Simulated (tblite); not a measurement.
# Run report: C$_{3}$H$_{8}$Ge, geometry relaxation (part 1 of 4)

The run: geometry relaxation of C$_{3}$H$_{8}$Ge. Method and program: GFN2-xTB geometry optimisation, gas phase (tblite 0.8.0).

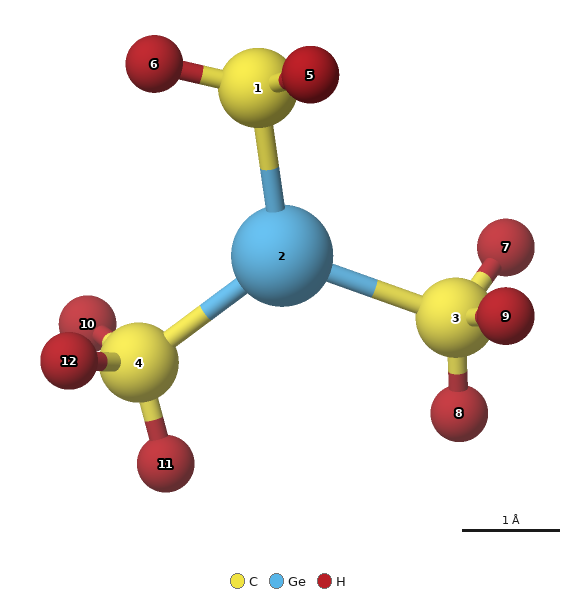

Figure 1. The starting structure (ball-and-stick view, seen at a tilt; atoms are numbered from 1 in the order of the input). Sticks mark near contacts. Bond lengths as drawn: C–Ge 1.88 to 1.94 Å and C–H 1.08 to 1.12 Å.

The input:
```
{"job": {"kind": "relax", "xc": "GFN2-xTB", "basis": "xTB"}, "charge": 0, "multiplicity": 1}
C     -1.372200     1.268600     0.068600
Ge    -0.003300    -0.020700     0.070900
C      1.815700     0.555200     0.401700
C     -0.404400    -1.854700    -0.228200
H     -1.373400     1.837300     1.031500
H     -2.388200     0.818700    -0.080100
H      2.050400     1.358700    -0.340000
H      2.534000    -0.250300     0.333200
H      1.862400     1.015400     1.399500
H     -0.725600    -1.983200    -1.255800
H      0.452400    -2.526100    -0.021700
H     -1.268900    -2.174000     0.415600
```

The first line tells a small driver script what to run in tblite; the rest is the geometry in Å.

Run on 1 CPU thread, shared host.

Launched with:
```bash
OMP_NUM_THREADS=1 python <driver script> task.json out
```

Output:
```
step      E/eV     max force
  0    -335.09222    3.133
  1    -335.30515    1.198
  2    -335.36453    0.697
  3    -335.39231    0.782
  4    -335.47180    0.845
  5    -335.52285    0.772
  6    -335.54834    0.429
  7    -335.57369    0.499
  8    -335.59736    0.574
  9    -335.61881    0.548
 10    -335.63945    0.444
 11    -335.65386    0.358
 12    -335.66635    0.432
 13    -335.68069    0.390
 14    -335.69254    0.255
 15    -335.69703    0.963
 16    -335.70698    0.364
 17    -335.71384    0.160
 18    -335.71875    0.270
 19    -335.72285    0.248
 20    -335.73048    0.217
 21    -335.73652    0.156
 22    -335.74107    0.121
 23    -335.74298    0.096
 24    -335.74388    0.084
 25    -335.74487    0.065
 26    -335.74571    0.072
 27    -335.74644    0.085
 28    -335.74709    0.067
 29    -335.74776    0.065
 30    -335.74844    0.057
 31    -335.74908    0.077
 32    -335.74964    0.066
 33    -335.75020    0.067
 34    -335.75093    0.095
 35    -335.75188    0.100
 36    -335.75290    0.105
 37    -335.75364    0.071
 38    -335.75399    0.032
 39    -335.75413    0.027
 40    -335.75423    0.029
 41    -335.75432    0.027
 42    -335.75441    0.025
 43    -335.75448    0.031
 44    -335.75457    0.034
 45    -335.75470    0.036
 46    -335.75495    0.050
 47    -335.75534    0.070
 48    -335.75578    0.075
 49    -335.75616    0.059
 50    -335.75650    0.055
 51    -335.75700    0.072
 52    -335.75796    0.100
 53    -335.75928    0.108
 54    -335.76062    0.100
 55    -335.76148    0.149
 56    -335.76216    0.094
 57    -335.76290    0.081
 58    -335.76387    0.105
 59    -335.76475    0.103
 60    -335.76586    0.089
 61    -335.76688    0.105
 62    -335.76783    0.119
 63    -335.76676    0.255
 64    -335.76904    0.093
 65    -335.76971    0.073
 66    -335.75680    0.570
 67    -335.77091    0.069
 68    -335.77156    0.064
 69    -335.76501    0.446
 70    -335.77293    0.061
 71    -335.77379    0.065
 72    -335.75861    0.653
 73    -335.77511    0.067
 74    -335.77603    0.068
 75    -335.77098    0.518
 76    -335.77829    0.064
 77    -335.77940    0.065
 78    -335.78042    0.272
 79    -335.78208    0.092
 80    -335.78289    0.069
 81    -335.78461    0.052
 82    -335.78486    0.041
 83    -335.78517    0.039
 84    -335.78548    0.042
 85    -335.78578    0.036
 86    -335.78598    0.037
 87    -335.78610    0.034
 88    -335.78620    0.031
 89    -335.78629    0.025
 90    -335.78637    0.027
 91    -335.78645    0.022
 92    -335.78655    0.021
 93    -335.78668    0.020
 94    -335.78680    0.028
 95    -335.78688    0.030
 96    -335.78699    0.032
 97    -335.78716    0.031
 98    -335.78757    0.029
 99    -335.78814    0.041
100    -335.78884    0.069
101    -335.78947    0.053
102    -335.78983    0.096
103    -335.79053    0.038
104    -335.79094    0.035
105    -335.78970    0.197
106    -335.79144    0.049
107    -335.79169    0.036
108    -335.78790    0.283
109    -335.79196    0.030
110    -335.79215    0.029
111    -335.78235    0.431
112    -335.79234    0.027
113    -335.79249    0.028
114    -335.77858    0.531
115    -335.79269    0.029
116    -335.79285    0.027
117    -335.77845    0.549
118    -335.79309    0.028
119    -335.79330    0.025
120    -335.77681    0.607
121    -335.79358    0.023
122    -335.79382    0.024
123    -335.77472    0.645
124    -335.79416    0.023
125    -335.79445    0.024
126    -335.77428    0.684
127    -335.79487    0.023
128    -335.79522    0.023
129    -335.77929    0.642
130    -335.79579    0.022
131    -335.79624    0.028
132    -335.79048    0.444
133    -335.79711    0.043
134    -335.79764    0.054
135    -335.79758    0.252
136    -335.79884    0.086
137    -335.79929    0.085
138    -335.80047    0.152
139    -335.80161    0.049
140    -335.80216    0.051
141    -335.80280    0.094
142    -335.80320    0.044
143    -335.80362    0.028
144    -335.80382    0.025
145    -335.80395    0.026
146    -335.80396    0.030
147    -335.80405    0.020
148    -335.80409    0.023
149    -335.80421    0.022
150    -335.80426    0.024
151    -335.80437    0.028
152    -335.80445    0.022
153    -335.80455    0.022
154    -335.80462    0.025
155    -335.80469    0.027
156    -335.80477    0.023
157    -335.80482    0.016
158    -335.80486    0.015
159    -335.80490    0.016
160    -335.80495    0.019
161    -335.80501    0.021
162    -335.80506    0.019
163    -335.80511    0.016
164    -335.80514    0.011
165    -335.80516    0.010
166    -335.80518    0.009
```

Trajectory as extended XYZ (Å, eV, eV/Å), 66 of the 167 frames kept, from step=0 to step=166:
```
12
Properties=species:S:1:pos:R:3:forces:R:3 step=0 energy=-335.09222
C    -1.3722    1.2686    0.0686   -0.2290  -0.7290   0.9410
Ge   -0.0033   -0.0207    0.0709   -1.9430   2.2440   1.0020
C     1.8157    0.5552    0.4017    0.7100   0.9010  -0.2340
C    -0.4044   -1.8547   -0.2282   -0.2100  -2.1300   0.0600
H    -1.3734    1.8373    1.0315    0.1470  -0.0400  -1.1440
H    -2.3882    0.8187   -0.0801    0.8630   0.2900   0.0900
H     2.0504    1.3587   -0.3400    0.0360  -0.6850   0.5930
H     2.5340   -0.2503    0.3332    0.2130   0.0510  -0.0160
H     1.8624    1.0154    1.3995    0.0970  -0.1960  -0.3870
H    -0.7256   -1.9832   -1.2558    0.0300  -0.2690  -0.1570
H     0.4524   -2.5261   -0.0217   -0.5550   0.2470  -0.2050
H    -1.2689   -2.1740    0.4156    0.8420   0.3160  -0.5440
12
Properties=species:S:1:pos:R:3:forces:R:3 step=3 energy=-335.39231
C    -1.3958    1.2498    0.1076   -0.0560  -0.0120   0.0850
Ge   -0.0599    0.0301    0.1192    0.1480  -0.4150   0.4290
C     1.8307    0.5733    0.3983   -0.1780  -0.1210   0.0380
C    -0.4105   -1.9012   -0.2385    0.1100   0.2620  -0.1880
H    -1.3687    1.8567    0.9868   -0.0550   0.7790  -0.0430
H    -2.3641    0.8281   -0.0775   -0.4140  -0.0810  -0.0080
H     2.0610    1.3425   -0.3263    0.1900   0.0550  -0.0730
H     2.5399   -0.2443    0.3313    0.0030   0.0370  -0.0360
H     1.8722    1.0114    1.3885    0.1990   0.0690   0.0700
H    -0.7242   -2.0019   -1.2670    0.0070  -0.2620  -0.2140
H     0.4421   -2.5291   -0.0282    0.0560  -0.1490  -0.0640
H    -1.2437   -2.1704    0.4009   -0.0100  -0.1620   0.0040
12
Properties=species:S:1:pos:R:3:forces:R:3 step=5 energy=-335.52285
C    -1.4364    1.2304    0.1701    0.4000   0.0010   0.0490
Ge   -0.0976    0.0186    0.2365    0.5060  -0.5440  -0.2090
C     1.8213    0.5729    0.4027    0.0410   0.0650   0.0600
C    -0.4027   -1.9088   -0.2798    0.0330   0.1040   0.1910
H    -1.3725    1.9926    0.9225   -0.2740   0.4130  -0.2020
H    -2.3953    0.8290   -0.0741   -0.5030   0.0480   0.2110
H     2.1008    1.3341   -0.3234   -0.2230  -0.0490  -0.0310
H     2.5451   -0.2316    0.3239   -0.1550  -0.1630   0.0110
H     1.9135    1.0174    1.3865    0.1520   0.0910   0.1360
H    -0.7206   -2.0616   -1.3093    0.1130   0.0810   0.1140
H     0.4412   -2.5561   -0.0453   -0.0020   0.1530  -0.1620
H    -1.2177   -2.1920    0.3847   -0.0870  -0.1990  -0.1690
12
Properties=species:S:1:pos:R:3:forces:R:3 step=8 energy=-335.59736
C    -1.4266    1.2102    0.2033   -0.1640  -0.1690   0.0720
Ge   -0.0791   -0.0182    0.2655   -0.2380   0.4450  -0.0520
C     1.8255    0.5765    0.4156    0.0600  -0.0370   0.1030
C    -0.3993   -1.9083   -0.2820   -0.0620  -0.1540   0.0270
H    -1.4005    2.0789    0.8607    0.0150  -0.2270  -0.4430
H    -2.4315    0.8448   -0.0403    0.4310   0.1670   0.3410
H     2.0909    1.3259   -0.3267   -0.2080  -0.0460  -0.0210
H     2.5304   -0.2436    0.3228   -0.0600  -0.0960   0.0360
H     1.9472    1.0284    1.3970    0.0860   0.0100  -0.0040
H    -0.7053   -2.0730   -1.3126    0.0790   0.2220   0.0230
H     0.4455   -2.5528   -0.0683    0.1500   0.0340  -0.0160
H    -1.2180   -2.2238    0.3603   -0.0890  -0.1500  -0.0650
12
Properties=species:S:1:pos:R:3:forces:R:3 step=10 energy=-335.63945
C    -1.4207    1.1896    0.2204   -0.2530   0.1880   0.1010
Ge   -0.0718   -0.0178    0.2638   -0.2240   0.2550   0.0920
C     1.8319    0.5763    0.4305   -0.1010  -0.0960   0.0200
C    -0.4011   -1.9143   -0.2735    0.0160  -0.0040  -0.0230
H    -1.4183    2.1094    0.7975    0.2930  -0.1710  -0.2860
H    -2.4313    0.8636    0.0072    0.1360  -0.1720   0.1130
H     2.0622    1.3175   -0.3310   -0.0570  -0.0620   0.0200
H     2.5144   -0.2618    0.3258    0.0090   0.0170   0.0330
H     1.9724    1.0367    1.4059    0.0550  -0.0370  -0.0580
H    -0.6892   -2.0553   -1.3086    0.0210   0.2050  -0.1250
H     0.4597   -2.5434   -0.0834    0.1110  -0.0220   0.0880
H    -1.2292   -2.2557    0.3405   -0.0060  -0.1030   0.0240
12
Properties=species:S:1:pos:R:3:forces:R:3 step=13 energy=-335.68069
C    -1.4440    1.1858    0.2616    0.0490  -0.0020  -0.1880
Ge   -0.0934   -0.0035    0.2989    0.0390  -0.2540  -0.0070
C     1.8231    0.5663    0.4493   -0.0860  -0.0290  -0.0420
C    -0.3978   -1.9211   -0.2735    0.0430   0.1230   0.0420
H    -1.3993    2.1681    0.6805    0.2420   0.2010   0.0740
H    -2.4423    0.8552    0.0753   -0.3040  -0.2410   0.0410
H     2.0312    1.2952   -0.3311   -0.0070  -0.0620   0.0180
H     2.4970   -0.2776    0.3317   -0.0300   0.0080   0.0080
H     2.0170    1.0418    1.4081   -0.0570  -0.0610  -0.0340
H    -0.6652   -2.0196   -1.3251    0.0620   0.1970   0.0850
H     0.4837   -2.5363   -0.0939   -0.0900   0.1130   0.0570
H    -1.2310   -2.3095    0.3133    0.1390   0.0080  -0.0530
12
Properties=species:S:1:pos:R:3:forces:R:3 step=15 energy=-335.69703
C    -1.4608    1.1968    0.2687    0.0020  -0.8670  -0.4180
Ge   -0.1094   -0.0026    0.3088   -0.0870  -0.0920   0.1180
C     1.8070    0.5525    0.4593    0.0040  -0.0060  -0.0770
C    -0.3925   -1.9143   -0.2650    0.0160   0.1130  -0.0100
H    -1.3523    2.1928    0.6021    0.0380   0.5640   0.2330
H    -2.4642    0.8223    0.1313    0.0470   0.1450   0.1240
H     2.0008    1.2734   -0.3297    0.0540  -0.0120  -0.0470
H     2.4816   -0.2892    0.3389   -0.0340  -0.0460  -0.0410
H     2.0379    1.0370    1.4040   -0.1570  -0.0420   0.0340
H    -0.6424   -1.9593   -1.3265    0.0750   0.0550   0.1540
H     0.4972   -2.5179   -0.0898   -0.0780   0.0990  -0.0050
H    -1.2239   -2.3465    0.2931    0.1200   0.0880  -0.0650
12
Properties=species:S:1:pos:R:3:forces:R:3 step=18 energy=-335.71875
C    -1.4563    1.1793    0.2370    0.0070   0.1960  -0.0470
Ge   -0.1086   -0.0142    0.3094    0.0390   0.0400   0.2170
C     1.8033    0.5494    0.4517   -0.0110  -0.0170  -0.0290
C    -0.3890   -1.9012   -0.2601    0.0270  -0.0050  -0.0010
H    -1.3411    2.1868    0.6187   -0.0540  -0.2460  -0.0980
H    -2.4680    0.8216    0.1382    0.0020   0.0790   0.0910
H     2.0033    1.2724   -0.3332    0.0410  -0.0060  -0.0410
H     2.4791   -0.2920    0.3366   -0.0210  -0.0370  -0.0360
H     2.0175    1.0297    1.4033   -0.1080  -0.0360  -0.0040
H    -0.6375   -1.9433   -1.3147    0.0290   0.0220  -0.0810
H     0.4918   -2.5074   -0.0842    0.0960  -0.0120   0.0000
H    -1.2156   -2.3361    0.2924   -0.0470   0.0230   0.0300
12
Properties=species:S:1:pos:R:3:forces:R:3 step=20 energy=-335.73048
C    -1.4573    1.1764    0.2028   -0.0400   0.1260  -0.0120
Ge   -0.1121   -0.0174    0.3338   -0.0340   0.0330   0.2120
C     1.7941    0.5404    0.4452    0.0550   0.0140  -0.0010
C    -0.3818   -1.8889   -0.2526   -0.0040  -0.1120  -0.0450
H    -1.3200    2.1719    0.5993   -0.1110  -0.0720  -0.0660
H    -2.4759    0.8188    0.1739    0.0610   0.1020   0.0520
H     1.9978    1.2630   -0.3398    0.0280  -0.0130  -0.0100
H     2.4692   -0.3028    0.3337   -0.0260  -0.0120  -0.0240
H     1.9960    1.0182    1.4011   -0.0190  -0.0120  -0.0330
H    -0.6219   -1.9049   -1.3117    0.0410  -0.0390  -0.0230
H     0.5015   -2.4923   -0.0780    0.0760  -0.0360  -0.0340
H    -1.2107   -2.3375    0.2873   -0.0280   0.0220  -0.0140
12
Properties=species:S:1:pos:R:3:forces:R:3 step=23 energy=-335.74298
C    -1.4646    1.1773    0.1900    0.0150   0.0200  -0.0500
Ge   -0.1244   -0.0228    0.4011   -0.0770  -0.0450  -0.0180
C     1.7897    0.5327    0.4456   -0.0320  -0.0160   0.0030
C    -0.3725   -1.8897   -0.2523    0.0210   0.0030   0.0240
H    -1.3207    2.1894    0.5323   -0.0500   0.0210   0.0480
H    -2.4870    0.8349    0.2348    0.0180   0.0370   0.0000
H     1.9910    1.2468   -0.3480   -0.0210  -0.0140   0.0190
H     2.4515   -0.3201    0.3283   -0.0070   0.0060   0.0110
H     1.9948    1.0113    1.3995    0.0870   0.0140  -0.0370
H    -0.5947   -1.8768   -1.3176    0.0330   0.0030   0.0730
H     0.5226   -2.4825   -0.0860   -0.0310  -0.0170  -0.0080
H    -1.2066   -2.3556    0.2673    0.0440  -0.0110  -0.0640
12
Properties=species:S:1:pos:R:3:forces:R:3 step=26 energy=-335.74571
C    -1.4653    1.1814    0.1841   -0.0210   0.0240  -0.0330
Ge   -0.1340   -0.0276    0.4133    0.0330   0.0600   0.0230
C     1.7848    0.5287    0.4480   -0.0240  -0.0150   0.0060
C    -0.3679   -1.8901   -0.2486    0.0160   0.0120   0.0090
H    -1.3282    2.1978    0.5187    0.0110  -0.0050   0.0550
H    -2.4877    0.8437    0.2503   -0.0210   0.0040  -0.0310
H     1.9835    1.2406   -0.3478   -0.0360  -0.0180  -0.0130
H     2.4455   -0.3245    0.3289   -0.0100  -0.0110  -0.0050
H     2.0091    1.0125    1.3949    0.0310   0.0010  -0.0130
H    -0.5838   -1.8689   -1.3119    0.0120   0.0250  -0.0460
H     0.5259   -2.4831   -0.0891    0.0310  -0.0310   0.0370
H    -1.2029   -2.3655    0.2543   -0.0230  -0.0460   0.0120
12
Properties=species:S:1:pos:R:3:forces:R:3 step=28 energy=-335.74709
C    -1.4673    1.1860    0.1729   -0.0030  -0.0070   0.0050
Ge   -0.1387   -0.0255    0.4178    0.0350   0.0340   0.0390
C     1.7796    0.5249    0.4483    0.0430   0.0150   0.0050
C    -0.3641   -1.8886   -0.2451   -0.0060  -0.0270  -0.0120
H    -1.3284    2.1962    0.5237    0.0120   0.0320   0.0420
H    -2.4880    0.8468    0.2529   -0.0460   0.0020  -0.0480
H     1.9772    1.2362   -0.3483   -0.0400  -0.0200  -0.0360
H     2.4423   -0.3267    0.3290   -0.0240  -0.0300  -0.0210
H     2.0165    1.0121    1.3900   -0.0020   0.0030   0.0170
H    -0.5773   -1.8604   -1.3095    0.0250   0.0140  -0.0350
H     0.5283   -2.4852   -0.0857    0.0210   0.0040   0.0290
H    -1.2011   -2.3710    0.2492   -0.0160  -0.0210   0.0150
12
Properties=species:S:1:pos:R:3:forces:R:3 step=31 energy=-335.74908
C    -1.4690    1.1940    0.1661    0.0170   0.0040   0.0640
Ge   -0.1397   -0.0199    0.4246   -0.0430  -0.0640   0.0060
C     1.7808    0.5244    0.4493    0.0150   0.0090  -0.0040
C    -0.3612   -1.8915   -0.2441   -0.0070   0.0090   0.0080
H    -1.3334    2.1968    0.5459   -0.0010  -0.0200  -0.0070
H    -2.4919    0.8534    0.2370    0.0110   0.0090  -0.0430
H     1.9674    1.2310   -0.3537   -0.0120  -0.0110  -0.0320
H     2.4379   -0.3308    0.3257   -0.0180  -0.0220  -0.0200
H     2.0280    1.0144    1.3867   -0.0060   0.0050   0.0150
H    -0.5693   -1.8591   -1.3113    0.0410   0.0010   0.0320
H     0.5304   -2.4907   -0.0780   -0.0170   0.0540   0.0020
H    -1.2009   -2.3771    0.2468    0.0200   0.0250  -0.0200
```

Timing: the GFN2-xTB geometry optimisation behind this (12 atoms in its input) needed 0.79 s on one thread of Arm Neoverse V1. The machine was shared with other jobs.
